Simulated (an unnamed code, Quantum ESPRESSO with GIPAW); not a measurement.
# Telling kinds of oxygen apart in ZnP₂O₆ glass

Phosphate glass of composition Zn₄P₈O₂₄, as a cell of 36 atoms that classical molecular dynamics quenched from the melt and PBE relaxed. Each point is one O atom, with its shielding from a GIPAW calculation (PBE, Quantum ESPRESSO), turned into a shift against liquid water by a line through measured crystals, and its coupling from the field gradient by the unnamed code.

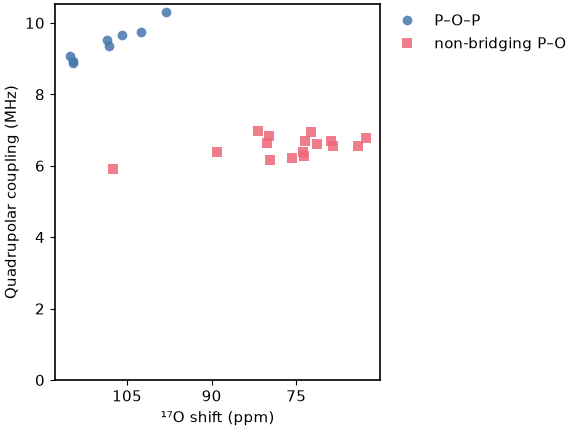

Oxygens in P–O–P bridges average 108.5 ppm and oxygens bound to one P and not bridging 76.4 ppm. They overlap on this axis, so a line's position alone doesn't always tell them apart. Computed so, ¹⁷O couplings come out about 10 to 20 % above those measured in silica. The cell is small and was cooled many orders of magnitude faster than a real melt, so the shares of the kinds of atom aren't those of the real glass; how the kinds differ is what it shows.

Wall times in the study that this comes from, which may hold more runs than are used here (PBE, ZnP2O6, 36 atoms, k-mesh 2×2×2), on shared hosts:

| program | run | cutoff | hardware | wall time |
| --- | --- | --- | --- | --- |
| unnamed code | cell relaxation | 420 eV | 4 threads of Arm Neoverse V1 | 15 min |
| unnamed code | SCF and fields at the nuclei | 420 eV | 4 threads of Arm Neoverse V1 | 23 s |

Each time is that of one step. Some steps read the files of earlier runs, which need not all be listed here.

[This study's Quantum ESPRESSO runs used a patched development version (8.0dev).]
